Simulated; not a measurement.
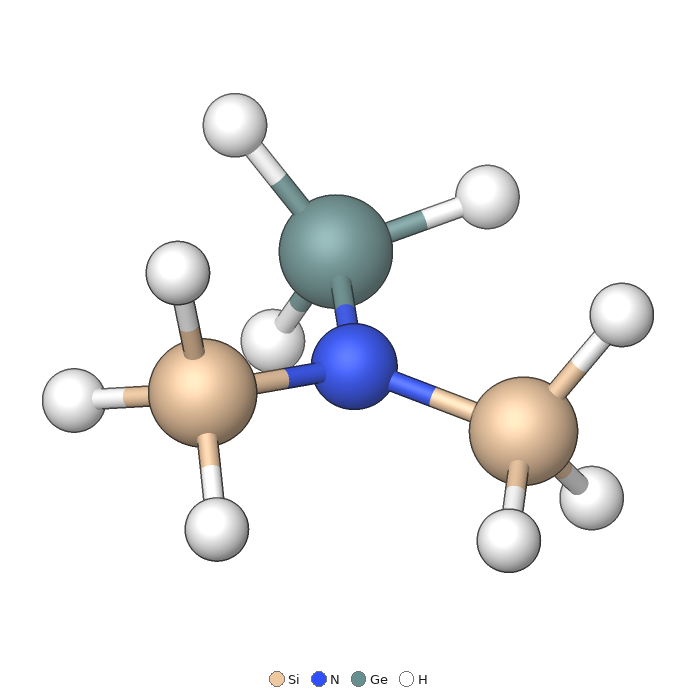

The picture shows the input geometry.

The calculation was set up as follows.

```yaml
crystal:
  periodic: [false, false, false]
  atoms:
    - {symbol: Si, position_ang: [-0.721186, 1.366435, -0.848539]}
    - {symbol: N, position_ang: [0.026055, 0.075082, 0.023080]}
    - {symbol: Si, position_ang: [0.523720, 0.181022, 1.674345]}
    - {symbol: Ge, position_ang: [0.208921, -1.564336, -0.831260]}
    - {symbol: H, position_ang: [-2.179020, 1.138574, -1.052916]}
    - {symbol: H, position_ang: [-0.537377, 2.627317, -0.083940]}
    - {symbol: H, position_ang: [-0.102596, 1.503000, -2.196081]}
    - {symbol: H, position_ang: [-0.527554, -0.287347, 2.620638]}
    - {symbol: H, position_ang: [1.718132, -0.686862, 1.870895]}
    - {symbol: H, position_ang: [0.863761, 1.587946, 2.008063]}
    - {symbol: H, position_ang: [-0.762525, -1.565695, -2.022070]}
    - {symbol: H, position_ang: [-0.147561, -2.675720, 0.169185]}
    - {symbol: H, position_ang: [1.657732, -1.734215, -1.316399]}
basis:
  gaussian: {orbitals: "6-31G*"}
hamiltonian: {xc: {name: PBE}, dispersion: d3bj}
md: {timestep: 1 fs, n_steps: 20, ensemble: nvt_langevin, temperature: 500, initial_velocities: maxwell_boltzmann, friction: 0.01, seed: 32}
```

Command:

```sh
dft run in.yaml --threads 4 --pin off --events-out ev --progress --plain --max-ram 10444MiB
```

Output (its end):

```
mean field -73882.42115315 eV, -2715.1288980744 hartree, gradient 1.4e-5 eV, S^2 0.000000; 1 other end points of the search recorded, 0 dependent functions left out
the calculation of the forces begins
reference -73882.42120126 eV, -2715.1288998427 hartree; 38, 38 occupied and 68, 68 virtual orbitals, 1359 factors
md step    20: t =    20.00 fs  T =   430.7 K  F+E_penalty+E_count = -73882.74936923 eV  E_kin = 0.723820 eV  (27 SCF iters, 3 dispersion substeps)
Total energy: -73882.74941735 eV, -2715.1409615614 hartree
Atom 0 at    -0.710128     1.275679    -0.889813 Å, force    -0.644994     0.828846    -0.375917 eV/Å
Atom 1 at     0.143657     0.101007     0.064607 Å, force     0.224196    -0.558150    -0.247955 eV/Å
Atom 2 at     0.493578     0.235965     1.789066 Å, force     2.192423    -0.871374    -0.534699 eV/Å
Atom 3 at     0.251050    -1.546984    -0.859624 Å, force    -1.108537    -0.423069     0.170509 eV/Å
Atom 4 at    -2.149244     0.890527    -1.170293 Å, force     0.217719    -0.070205    -0.019396 eV/Å
Atom 5 at    -0.773765     2.457433     0.002959 Å, force    -0.019536     0.423172     0.150068 eV/Å
Atom 6 at    -0.156729     1.773621    -2.248118 Å, force     0.064322    -0.525963     0.650917 eV/Å
Atom 7 at    -0.582680     0.012912     2.786263 Å, force    -0.400487     0.135799     0.038600 eV/Å
Atom 8 at     1.537585    -0.995443     2.034935 Å, force    -0.983971     1.283889    -0.107118 eV/Å
Atom 9 at     1.220141     1.582957     1.984319 Å, force    -0.454818    -0.600873     0.151263 eV/Å
Atom 10 at    -0.755312    -1.259359    -2.081994 Å, force     0.603417    -0.229532     0.387955 eV/Å
Atom 11 at    -0.436809    -2.649923     0.071516 Å, force     0.370601     0.340675    -0.379773 eV/Å
Atom 12 at     1.651029    -2.042744    -1.342426 Å, force    -0.060335     0.266784     0.115546 eV/Å
Dipole moment:     0.032248    -0.165071    -0.040237 e Å
```

Self-consistency was reached.

Time and hardware: a run of the calculation behind this (13 atoms in its input) took 31 s on 4 threads of Arm Neoverse V1. The host was shared, so the time is rough. The program was a development build.
